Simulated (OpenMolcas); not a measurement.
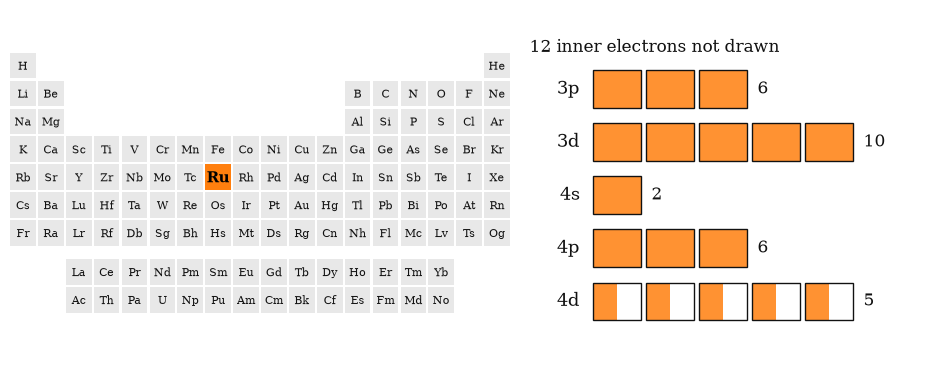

Left, the place of ruthenium in the periodic table; right, the outer shells of the leading configuration of the lowest level: a box for each of the 2l + 1 orbitals, shaded by the share of the shell that is filled, with the electron count at the right.

## Ru³⁺ complex: multiconfigurational calculation (part 1 of 2)

- system: Ru³⁺ with 4 ligands (O; tetrahedron, 2.05 Å), neutralised by 4 outer point charges of +1.2 e, whose field is part of the energies.
- method: state-averaged CASSCF, active space 5 electrons in the shell 4d, basis ANO-RCC-VDZP on the metal and ANO-RCC-VDZP on the ligands, DKH2 scalar Hamiltonian, spin-orbit coupling by RASSI with atomic mean-field integrals (OpenMolcas)

The input:
```
&GATEWAY
Coord
5

Ru 0.0 0.0 0.0
O 1.183568 1.183568 1.183568
O 1.183568 -1.183568 -1.183568
O -1.183568 1.183568 -1.183568
O -1.183568 -1.183568 1.183568
Basis=Ru.ANO-RCC-VDZP,O.ANO-RCC-VDZP
Group=NoSym
NoMove
AngMom=0.0 0.0 0.0
AMFI
RICD
XField
4 Angstrom 0
2.684679 2.684679 2.684679 1.250000
2.684679 -2.684679 -2.684679 1.250000
-2.684679 2.684679 -2.684679 1.250000
-2.684679 -2.684679 2.684679 1.250000
&SEWARD
&RASSCF
FileOrb=start.orb
Symmetry=1
Spin=6
nActEl=5 0 0
Inactive=38
Ras2=5
CIRoot=1 1 1
SDav=1
CIMx=300
Iter=150 100
PrWF=0.3
OrbListing=Nothing
MaxOrb=0
LevShft=1.0
>>> COPY $Project.JobIph JOB001
&RASSCF
FileOrb=start.orb
Symmetry=1
Spin=4
nActEl=5 0 0
Inactive=38
Ras2=5
CIRoot=24 24 1
SDav=24
CIMx=300
Iter=150 100
PrWF=0.3
OrbListing=Nothing
MaxOrb=0
LevShft=1.0
>>> COPY $Project.JobIph JOB002
&RASSCF
FileOrb=start.orb
Symmetry=1
Spin=2
nActEl=5 0 0
Inactive=38
Ras2=5
CIRoot=75 75 1
SDav=75
CIMx=300
Iter=150 100
PrWF=0.3
OrbListing=Nothing
MaxOrb=0
LevShft=1.0
>>> COPY $Project.JobIph JOB003
&RASSI
NrOfJobIphs=3 1 24 75
1
1 2 3 4 5 6 7 8 9 10 11 12 13 14 15 16 17 18 19 20 21 22 23 24
1 2 3 4 5 6 7 8 9 10 11 12 13 14 15 16 17 18 19 20 21 22 23 24 25 26 27
28 29 30 31 32 33 34 35 36 37 38 39 40 41 42 43 44 45 46 47 48 49 50 51
52 53 54 55 56 57 58 59 60 61 62 63 64 65 66 67 68 69 70 71 72 73 74 75
IphNames
JOB001
JOB002
JOB003
EJob
SpinOrbit
DIPRint=1.0
SOCoupling=1000.0
Subsets=2
Property=9
'ANGMOM' 1 'ANGMOM' 2 'ANGMOM' 3 'MLTPL  1' 1 'MLTPL  1' 2 'MLTPL  1' 3
'AMFI' 1 'AMFI' 2 'AMFI' 3
SOProperty=3
'ANGMOM' 1 'ANGMOM' 2 'ANGMOM' 3
```

The file start.orb holds starting orbitals from an earlier step. A driver script formed the levels outside the program, from RASSI's spin-orbit matrix and the active-space energies, averaged over the components of each term or state.

Hardware: 1 thread of Arm Neoverse V2, 24 GiB of memory available, shared host.

Launched with:
```bash
OMP_NUM_THREADS=1 MOLCAS_MEM=2457 MOLCAS_PROJECT=a pymolcas a.inp > a.log  # once for each step of the input, in one work folder
```

The program's output (extracts):
```
--- SEWARD ---
Basis set label: RU.ANO-RCC...6S5P3D1F.

      Electronic valence basis set:
      ------------------
      Associated Effective Charge  44.000000 au
      Associated Actual Charge     44.000000 au
      Nuclear Model: Point charge

      Shell  nPrim  nBasis  Cartesian Spherical Contaminant
         s      21       6        X
         p      18       5        X
         d      13       3                 X
         f       6       1                 X
                  Relativistic Douglas-Kroll-Hess integrals:
                    - DKH order of Hamiltonian: 2
                    - DKH order of Properties : 0
                  Atomic mean-field integrals
--- RASSCF ---
Wave function specifications:
      -----------------------------

      Number of closed shell electrons          76
      Number of electrons in active shells       5
      Max number of holes in RAS1 space          0
      Max nr of electrons in RAS3 space          0
      Number of inactive orbitals               38
      Number of active orbitals                  5
      Number of secondary orbitals              56
      Spin quantum number                      2.5
      State symmetry                             1
Orbital specifications:
      -----------------------

      Symmetry species                           1
                                                 a
      Frozen orbitals                            0
      Inactive orbitals                         38
      Active orbitals                            5
      RAS1 orbitals                              0
      RAS2 orbitals                              5
      RAS3 orbitals                              0
      Secondary orbitals                        56
      Deleted orbitals                           0
      Number of basis functions                 99
      Number of CSFs                             1
      Number of root(s) required                 1
      Iter CI   SX   CI       RASSCF       Energy    max ROT     max BLB   max BLB  Level Ln srch  Step   QN
          iter iter root      energy       change     param      element    value   shift minimum  type update
 Nr of preliminary CI iterations:   1
      Total energies have been shifted. Add                -4000.00 au
        1   1   10    1  -826.24641818    0.00E+00  -8.23E-02   21  65 1 -5.64E-01*  1.37   0.00    SX    NO
        2   1   10    1  -827.91944408   -1.67E+00* -5.16E-02   23  67 1 -2.47E-01*  1.01   0.00    SX    NO
        3   1   10    1  -828.34697826   -4.28E-01* -2.47E-02   35  91 1  7.94E-02*  0.81   0.00    SX    NO
        4   1   10    1  -828.40697588   -6.00E-02* -1.30E-02   20  64 1  5.22E-02*  0.75   0.00    SX    NO
        5   1   10    1  -828.42418664   -1.72E-02* -1.49E-02   20  64 1  2.02E-02*  0.74   2.38    LS   YES
        6   1   10    1  -828.43265449   -8.47E-03*  5.65E-03   35  91 1 -1.65E-02*  0.73   1.20    QN   YES
        7   1    9    1  -828.43493251   -2.28E-03*  4.95E-03   35  91 1 -1.05E-02*  0.73   1.93    LS   YES
        8   1    9    1  -828.43562282   -6.90E-04*  2.05E-03   20  64 1 -5.37E-03*  0.72   1.07    QN   YES
        9   1    9    1  -828.43619696   -5.74E-04*  1.28E-03   23  51 1 -2.24E-03*  0.73   1.64    LS   YES
       10   1    8    1  -828.43629917   -1.02E-04* -1.50E-03   40  56 1  3.25E-03*  0.73   1.02    QN   YES
       11   1    8    1  -828.43642660   -1.27E-04* -1.33E-03   16  61 1  2.03E-03*  0.73   1.90    LS   YES
       12   1    8    1  -828.43646352   -3.69E-05* -5.21E-04   20  64 1  2.37E-03*  0.73   1.01    QN   YES
       13   1    8    1  -828.43649049   -2.70E-05* -2.83E-04   17  62 1 -4.43E-04*  0.73   1.24    QN   YES
       14   1    7    1  -828.43649448   -3.99E-06* -1.54E-04   16  61 1 -2.45E-04*  0.73   1.37    QN   YES
       15   1    7    1  -828.43649545   -9.77E-07* -5.35E-05   20  64 1 -8.67E-05   0.73   1.32    QN   YES
       16   1    6    1  -828.43649564   -1.87E-07* -3.67E-05   16  61 1  3.10E-05   0.73   1.35    QN   YES
       17   1    5    1  -828.43649568   -3.59E-08* -1.67E-05   16  61 1  1.89E-05   0.73   1.29    QN   YES
       18   1    5    1  -828.43649568   -5.75E-09   5.27E-06   35  91 1  5.59E-06   0.73   1.26    QN   YES
      Convergence after 18 iterations
       19   1    5    1  -828.43649568   -9.50E-10   5.27E-06   23  51 1 -2.27E-06   0.73   1.26    QN   YES
      Natural orbitals and occupation numbers for root  1
      sym 1:   1.000000   1.000000   1.000000   1.000000   1.000000
::    RASSCF root number  1 Total energy:  -4828.43649568
--- RASSCF ---
Wave function specifications:
      -----------------------------

      Number of closed shell electrons          76
      Number of electrons in active shells       5
      Max number of holes in RAS1 space          0
      Max nr of electrons in RAS3 space          0
      Number of inactive orbitals               38
      Number of active orbitals                  5
      Number of secondary orbitals              56
      Spin quantum number                      1.5
      State symmetry                             1
Orbital specifications:
      -----------------------

      Symmetry species                           1
                                                 a
      Frozen orbitals                            0
      Inactive orbitals                         38
      Active orbitals                            5
      RAS1 orbitals                              0
      RAS2 orbitals                              5
      RAS3 orbitals                              0
      Secondary orbitals                        56
      Deleted orbitals                           0
      Number of basis functions                 99
      Number of CSFs                            24
      Number of root(s) required                24
      Iter CI   SX   CI       RASSCF       Energy    max ROT     max BLB   max BLB  Level Ln srch  Step   QN
          iter iter root      energy       change     param      element    value   shift minimum  type update
 Nr of preliminary CI iterations:   1
      Total energies have been shifted. Add                -4000.00 au
        1   1   10    0  -828.30487415    0.00E+00  -1.00E-02   41  57 1 -1.55E-02*  0.76   0.00    SX    NO
        2   1    9    0  -828.30684909   -1.97E-03* -7.04E-03   29  40 1 -7.78E-03*  0.76   0.00    SX    NO
        3   1    9    0  -828.30762608   -7.77E-04* -4.55E-03   29  40 1 -5.02E-03*  0.76   0.00    SX    NO
        4   1    9    0  -828.30795868   -3.33E-04* -3.05E-03   29  40 1 -3.37E-03*  0.76   0.00    SX    NO
        5   1    9    0  -828.30810566   -1.47E-04* -4.47E-03   29  40 1 -2.24E-03*  0.76   2.50    LS   YES
        6   1    8    0  -828.30821569   -1.10E-04* -1.70E-03   27  51 1 -1.01E-03*  0.76   1.38    QN   YES
        7   1    8    0  -828.30822777   -1.21E-05* -3.28E-04   27  51 1 -6.49E-04*  0.76   1.12    QN   YES
        8   1    7    0  -828.30822915   -1.39E-06* -3.48E-04   27  51 1 -4.32E-04*  0.76   2.06    LS   YES
        9   1    7    0  -828.30822968   -5.24E-07* -1.95E-04   27  60 1 -2.25E-04*  0.76   1.03    QN   YES
       10   1    6    0  -828.30823004   -3.68E-07* -9.47E-05   27  60 1 -2.11E-04*  0.76   1.49    LS   YES
       11   1    6    0  -828.30823009   -4.91E-08*  9.20E-05   27  60 1 -2.04E-04*  0.76   1.09    QN   YES
       12   1    6    0  -828.30823015   -5.86E-08* -1.00E-04   27  60 1 -1.28E-04*  0.76   2.09    LS   YES
       13   1    6    0  -828.30823018   -2.47E-08* -5.94E-05   21  61 1  5.81E-05   0.76   1.13    QN   YES
       14   1    6    0  -828.30823019   -1.77E-08* -2.08E-05   27  60 1 -1.90E-05   0.76   1.21    QN   YES
       15   1    5    0  -828.30823020   -2.93E-09  -9.63E-06   41  57 1  7.24E-06   0.76   1.32    QN   YES
      Convergence after 15 iterations
       16   1    5    0  -828.30823020   -7.71E-10  -9.63E-06   27  51 1 -3.06E-06   0.76   1.32    QN   YES
      Natural orbitals and occupation numbers for root  1
      sym 1:   0.315802   0.745272   1.697590   0.988202   1.253134
      Natural orbitals and occupation numbers for root  2
      sym 1:   0.594562   1.403787   1.547090   0.455173   0.999388
      Natural orbitals and occupation numbers for root  3
      sym 1:   0.262796   1.743840   0.794550   1.206802   0.992012
::    RASSCF root number  1 Total energy:  -4828.35844678
::    RASSCF root number  2 Total energy:  -4828.35844678
::    RASSCF root number  3 Total energy:  -4828.35844678
::    RASSCF root number  4 Total energy:  -4828.34500126
::    RASSCF root number  5 Total energy:  -4828.34500126
::    RASSCF root number  6 Total energy:  -4828.34500126
::    RASSCF root number  7 Total energy:  -4828.33355292
::    RASSCF root number  8 Total energy:  -4828.33295474
::    RASSCF root number  9 Total energy:  -4828.33295474
::    RASSCF root number 10 Total energy:  -4828.32264935
::    RASSCF root number 11 Total energy:  -4828.32264935
::    RASSCF root number 12 Total energy:  -4828.32264935
::    RASSCF root number 13 Total energy:  -4828.30853005
::    RASSCF root number 14 Total energy:  -4828.30853005
::    RASSCF root number 15 Total energy:  -4828.29739496
::    RASSCF root number 16 Total energy:  -4828.29739495
::    RASSCF root number 17 Total energy:  -4828.29739495
::    RASSCF root number 18 Total energy:  -4828.26544289
::    RASSCF root number 19 Total energy:  -4828.26544289
::    RASSCF root number 20 Total energy:  -4828.26544289
::    RASSCF root number 21 Total energy:  -4828.26321829
::    RASSCF root number 22 Total energy:  -4828.25032609
::    RASSCF root number 23 Total energy:  -4828.25032609
::    RASSCF root number 24 Total energy:  -4828.25032609
--- RASSCF ---
Wave function specifications:
      -----------------------------

      Number of closed shell electrons          76
      Number of electrons in active shells       5
      Max number of holes in RAS1 space          0
      Max nr of electrons in RAS3 space          0
      Number of inactive orbitals               38
      Number of active orbitals                  5
      Number of secondary orbitals              56
      Spin quantum number                      0.5
      State symmetry                             1
Orbital specifications:
      -----------------------

      Symmetry species                           1
                                                 a
      Frozen orbitals                            0
      Inactive orbitals                         38
      Active orbitals                            5
      RAS1 orbitals                              0
      RAS2 orbitals                              5
      RAS3 orbitals                              0
      Secondary orbitals                        56
      Deleted orbitals                           0
      Number of basis functions                 99
      Number of CSFs                            75
      Number of root(s) required                75
      Iter CI   SX   CI       RASSCF       Energy    max ROT     max BLB   max BLB  Level Ln srch  Step   QN
          iter iter root      energy       change     param      element    value   shift minimum  type update
 Nr of preliminary CI iterations:   1
      Total energies have been shifted. Add                -4000.00 au
        1   1   10    0  -828.23332390    0.00E+00  -5.19E-03   41  57 1 -6.61E-03*  0.75   0.00    SX    NO
        2   1    9    0  -828.23405706   -7.33E-04*  3.52E-03   28  39 1 -3.79E-03*  0.74   0.00    SX    NO
        3   1    9    0  -828.23434867   -2.92E-04*  2.35E-03   31  41 1 -2.47E-03*  0.74   0.00    SX    NO
        4   1    9    0  -828.23447397   -1.25E-04*  1.60E-03   31  41 1 -1.68E-03*  0.74   0.00    SX    NO
        5   1    9    0  -828.23452957   -5.56E-05*  2.36E-03   31  41 1 -1.15E-03*  0.74   2.50    LS   YES
        6   1    8    0  -828.23457158   -4.20E-05*  9.68E-04   30  51 1 -6.59E-04*  0.74   1.38    QN   YES
        7   1    7    0  -828.23457623   -4.65E-06* -2.22E-04   30  51 1 -4.21E-04*  0.74   1.13    QN   YES
        8   1    7    0  -828.23457683   -6.05E-07* -2.01E-04   30  51 1 -2.75E-04*  0.74   1.91    LS   YES
        9   1    7    0  -828.23457705   -2.22E-07* -1.16E-04   30  51 1 -1.44E-04*  0.74   1.19    QN   YES
       10   1    6    0  -828.23457722   -1.61E-07*  5.43E-05   30  60 1 -1.32E-04*  0.74   1.47    LS   YES
       11   1    6    0  -828.23457723   -1.88E-08* -5.45E-05   30  60 1 -1.29E-04*  0.74   1.02    QN   YES
       12   1    6    0  -828.23457726   -2.24E-08*  9.44E-05   30  60 1 -7.91E-05   0.74   2.24    QN   YES
       13   1    5    0  -828.23457727   -1.54E-08* -1.46E-05   30  51 1 -1.33E-05   0.74   1.08    QN   YES
       14   1    5    0  -828.23457727   -1.53E-09  -1.03E-05   30  51 1 -7.51E-06   0.74   1.17    QN   YES
      Convergence after 14 iterations
       15   1    5    0  -828.23457727   -4.45E-10  -1.03E-05   30  51 1 -1.96E-06   0.74   1.17    QN   YES
      Natural orbitals and occupation numbers for root  1
      sym 1:   0.087114   1.908484   1.946052   0.077584   0.980766
      Natural orbitals and occupation numbers for root  2
      sym 1:   0.089280   1.938594   0.073186   1.917180   0.981759
      Natural orbitals and occupation numbers for root  3
      sym 1:   0.066721   1.933866   1.932713   0.999461   0.067239
::    RASSCF root number  1 Total energy:  -4828.33475988
::    RASSCF root number  2 Total energy:  -4828.33475988
::    RASSCF root number  3 Total energy:  -4828.33475988
::    RASSCF root number  4 Total energy:  -4828.31627800
::    RASSCF root number  5 Total energy:  -4828.31141627
::    RASSCF root number  6 Total energy:  -4828.31141627
::    RASSCF root number  7 Total energy:  -4828.31141627
::    RASSCF root number  8 Total energy:  -4828.30658729
::    RASSCF root number  9 Total energy:  -4828.30658729
::    RASSCF root number 10 Total energy:  -4828.30658729
::    RASSCF root number 11 Total energy:  -4828.30475815
::    RASSCF root number 12 Total energy:  -4828.30475815
::    RASSCF root number 13 Total energy:  -4828.29127400
::    RASSCF root number 14 Total energy:  -4828.28565840
::    RASSCF root number 15 Total energy:  -4828.28565840
::    RASSCF root number 16 Total energy:  -4828.28565840
::    RASSCF root number 17 Total energy:  -4828.28310906
::    RASSCF root number 18 Total energy:  -4828.28310906
::    RASSCF root number 19 Total energy:  -4828.28310906
::    RASSCF root number 20 Total energy:  -4828.28259690
::    RASSCF root number 21 Total energy:  -4828.28259690
::    RASSCF root number 22 Total energy:  -4828.27085048
::    RASSCF root number 23 Total energy:  -4828.27085048
::    RASSCF root number 24 Total energy:  -4828.27085048
::    RASSCF root number 25 Total energy:  -4828.26713650
::    RASSCF root number 26 Total energy:  -4828.26089998
::    RASSCF root number 27 Total energy:  -4828.26089998
::    RASSCF root number 28 Total energy:  -4828.26089998
::    RASSCF root number 29 Total energy:  -4828.25875737
::    RASSCF root number 30 Total energy:  -4828.25875737
```

(Continued in part 2.) Outcome of the run: converged.

Run time: the OpenMolcas run behind this (5 atoms in its input) needed 42 s on one thread of Arm Neoverse V2. The machine was shared with other jobs.
